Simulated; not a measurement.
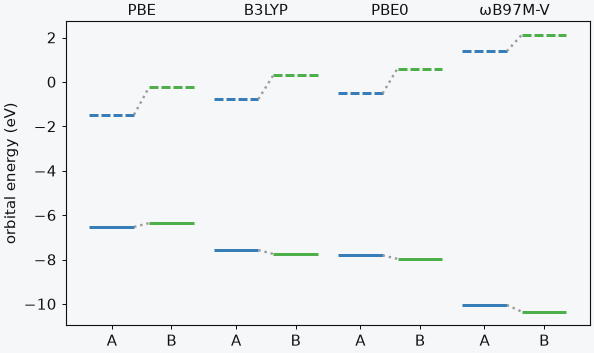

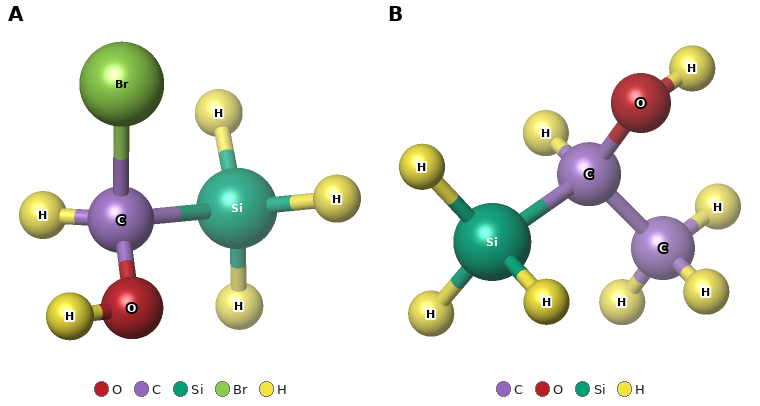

One change: A, CH₅BrOSi (SMILES O[C@H]([SiH3])Br), becomes B, C₂H₈OSi (SMILES C[C@H](O)[SiH3]). Br on C is replaced by CH₃. HOMO (solid) and LUMO (dashed) computed in def2-TZVPP at PBE0-D4/def2-TZVP geometries, both minima by their frequencies, gas phase. Empty levels above zero depend strongly on the basis.

What does the change do to HOMO and LUMO?

PBE: the HOMO rises by 0.17 eV, the LUMO rises by 1.23 eV, and the separation goes from 5.05 to 6.12 eV. B3LYP: the HOMO falls by 0.17 eV, the LUMO rises by 1.07 eV, and the separation goes from 6.80 to 8.04 eV. PBE0: the HOMO falls by 0.16 eV, the LUMO rises by 1.12 eV, and the separation goes from 7.29 to 8.57 eV. ωB97M-V: the HOMO falls by 0.30 eV, the LUMO rises by 0.74 eV, and the separation goes from 11.43 to 12.47 eV.

Do the functionals agree on the effect?

Not on every direction; the HOMO shift lies between −0.30 and 0.17 eV and the LUMO shift between 0.74 and 1.23 eV, while the separations themselves differ by up to 6.4 eV between functionals.
